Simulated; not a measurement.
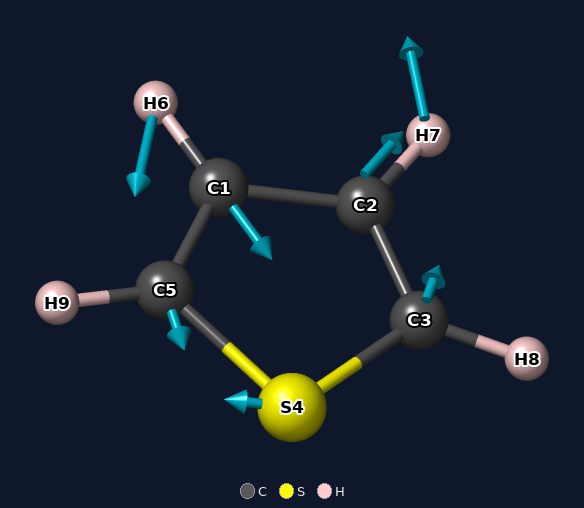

The arrows show one normal mode. Harmonic vibrations computed with RKS PBE0-D4/def2-TZVP at a stationary point of the same level.

### Estimate its harmonic wavenumber.

777 cm⁻¹; it is mode 6 of 21 counted from the lowest.

The PBE0-D4/def2-TZVP vibrational analysis behind this (9 atoms in its input) took 1.9 min of wall time on 4 threads of AMD EPYC 7R43. The host was shared, so the time is rough. The program was a development build.
